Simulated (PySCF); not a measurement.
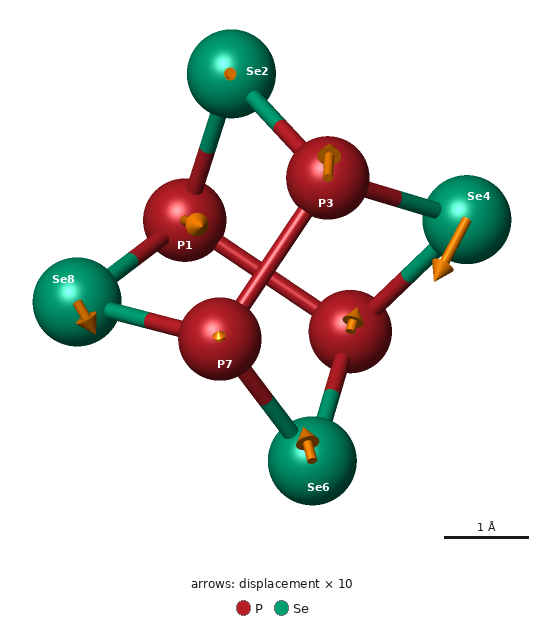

This is a relaxation of P4Se4. The starting structure is drawn; orange arrows show the displacements, magnified 10 times. The two geometries are superimposed by the best rigid fit.

The picture is a ball-and-stick view, seen face on.

The start comes from GFN2-xTB. Its atoms were then displaced at random by about 0.03 Å.

These are results of PySCF 2.14.0, density-fitted response routines, PBE0-D3(BJ)/def2-SVP geometry optimisation, gas phase, not measurements. 

Describe the change and its energy.

Over 10 geometry steps the energy falls by 3.59 kcal/mol. The atom that moves furthest after the best rigid fit is a Se atom (0.091 Å). By element the largest moves are Se 0.091 Å, P 0.080 Å. Near-neighbour distances that change, for instance: P–Se 2.324 → 2.265 Å, P–P 2.390 → 2.355 Å, P–P 2.322 → 2.354 Å, P–Se 2.281 → 2.264 Å. Bond angles that change, for instance: Se–P–Se 90.8° → 94.1°, P–P–Se 104.9° → 102.4°, Se–P–Se 96.7° → 94.3°.

A run of the PBE0-D3(BJ)/def2-SVP geometry optimisation behind this (8 atoms in its input) took 3.7 min (wall time) on one thread of AMD EPYC 9R45, with a peak memory of 1.6 GiB. The host was shared, so the time is rough.
